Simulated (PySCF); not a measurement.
Run report: C4H7FO, NMR shielding calculation

System: C4H7FO.
Method: GIAO PBE0/pcSseg-1 NMR shielding, non-relativistic, IEF-PCM chloroform (PySCF 2.14.0).

The geometry comes from this level: GFN2-xTB. Figures and captions count atoms from 1; the log counts them from 0 in places.

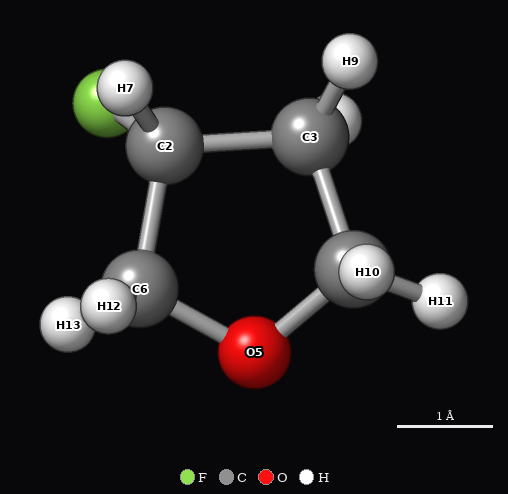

Fig. 1: The structure (ball-and-stick view, seen at a tilt; atoms are numbered from 1 in the order of the input). Bond lengths as drawn: C–C 1.53 to 1.54 Å, C–F 1.38 Å, C–H 1.09 to 1.10 Å and C–O 1.41 Å.

**Input file**
```
{"job": {"kind": "nmr", "xc": "PBE0", "basis": "pcSseg-1", "solvent": "chloroform", "pop": false}, "charge": 0, "multiplicity": 1}
F      1.453184     1.300160     1.032406
C      0.819409     0.685992    -0.025487
C     -0.700568     0.856397     0.077293
C     -1.214909    -0.574138    -0.121870
O     -0.205050    -1.409902     0.396772
C      1.027504    -0.840093     0.024070
H      1.251280     1.134119    -0.925832
H     -0.938584     1.212037     1.079643
H     -1.100046     1.552472    -0.655401
H     -1.367176    -0.780116    -1.192547
H     -2.134919    -0.787978     0.420835
H      1.336940    -1.207633    -0.964640
H      1.774482    -1.120682     0.767604
```

The first line tells a small driver script what to run in PySCF; the rest is the geometry in Å.

Hardware: 1 CPU thread, shared host.

Run as:
```bash
OMP_NUM_THREADS=1 python <driver script> task.json out
```

**The program's output**
```
coarse grid: 10856 points
cycle   1  E = -331.1657542489  dE =  7.884e-01  |g| = 6.617e-01  |ddm| = 3.087e+00
cycle   2  E = -331.0965833427  dE =  6.917e-02  |g| = 9.390e-01  |ddm| = 1.041e+00
cycle   3  E = -331.2396782358  dE = -1.431e-01  |g| = 6.617e-02  |ddm| = 6.535e-01
cycle   4  E = -331.2404014776  dE = -7.232e-04  |g| = 2.936e-02  |ddm| = 5.715e-02
cycle   5  E = -331.2405872661  dE = -1.858e-04  |g| = 5.170e-03  |ddm| = 2.252e-02
cycle   6  E = -331.2405917303  dE = -4.464e-06  |g| = 1.644e-03  |ddm| = 3.912e-03
final grid: 105248 points
cycle   7  E = -331.2951237495  dE = -2.924e-05  |g| = 1.198e-02  |ddm| = 2.487e-02
cycle   8  E = -331.2950950781  dE =  2.867e-05  |g| = 1.763e-02  |ddm| = 1.673e-02
cycle   9  E = -331.2951498366  dE = -5.476e-05  |g| = 9.433e-04  |ddm| = 1.017e-02
cycle  10  E = -331.2951500142  dE = -1.777e-07  |g| = 1.859e-04  |ddm| = 8.865e-04
cycle  11  E = -331.2951500214  dE = -7.107e-09  |g| = 2.830e-05  |ddm| = 1.562e-04
cycle  12  E = -331.2951500215  dE = -1.370e-10  |g| = 1.171e-05  |ddm| = 2.917e-05
```

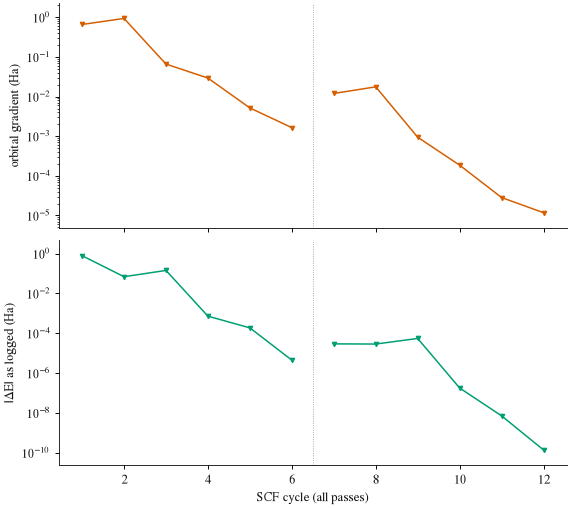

Fig. 2: Convergence of the self-consistent field: orbital gradient and size of the energy change against the SCF cycle. The dotted line marks the change from a coarse to the final integration grid. The first 6 cycles use a coarse grid, the final grid takes over at cycle 7, and the field converges after 12 cycles in all.

```
converged SCF energy = -331.2951500215

GIAO shielding tensors (ppm)
atom      isotropic    diamagn.    paramagn.     s11        s22        s33       span
  0 F      375.386     473.069     -97.683    346.176    379.582    400.400     54.224
  1 C       87.641     245.560    -157.919     47.666     81.067    134.190     86.524
  2 C      148.449     249.810    -101.361    120.436    154.342    170.569     50.133
  3 C      114.968     245.848    -130.880     67.965    106.283    170.654    102.689
  4 O      284.202     396.858    -112.656    211.942    281.313    359.350    147.409
  5 C      108.072     245.307    -137.235     73.985    101.686    148.544     74.559
  6 H       26.089      29.639      -3.551     23.002     26.056     29.208      6.206
  7 H       29.483      29.989      -0.506     25.428     27.989     35.032      9.604
  8 H       29.259      29.701      -0.442     25.602     27.027     35.148      9.546
  9 H       28.099      29.534      -1.435     22.685     27.199     34.414     11.729
 10 H       27.242      28.633      -1.391     22.966     25.746     33.014     10.048
 11 H       27.721      29.045      -1.324     22.756     27.132     33.276     10.520
 12 H       27.299      28.531      -1.232     23.594     26.063     32.240      8.646
```

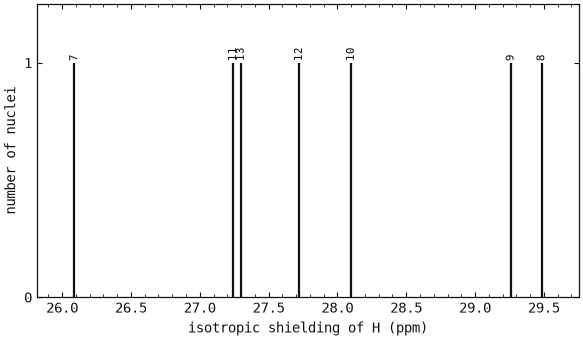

Fig. 3: Isotropic shieldings of the hydrogen nuclei in this fixed geometry, labelled by atom number; shielding grows to the right, so chemical shift grows to the left. The least shielded is H7 (26.1 ppm), the most shielded H8 (29.5 ppm).

**Key numbers**

| quantity | value |
| --- | --- |
| outcome | converged |
| total energy | −331.295150 hartree |
| HOMO | −7.44 eV |
| LUMO | 1.53 eV |
| dipole moment | 2.55 D |
| isotropic shielding, F | 375.4 ppm |
| isotropic shielding, C | 87.6 to 148.4 ppm |
| isotropic shielding, O | 284.2 ppm |
| isotropic shielding, H | 26.1 to 29.5 ppm |
| wall time | 9.1 s |
| peak memory | 0.69 GiB |

Hardware: one thread of AMD EPYC 7R13. The machine was shared with other jobs.
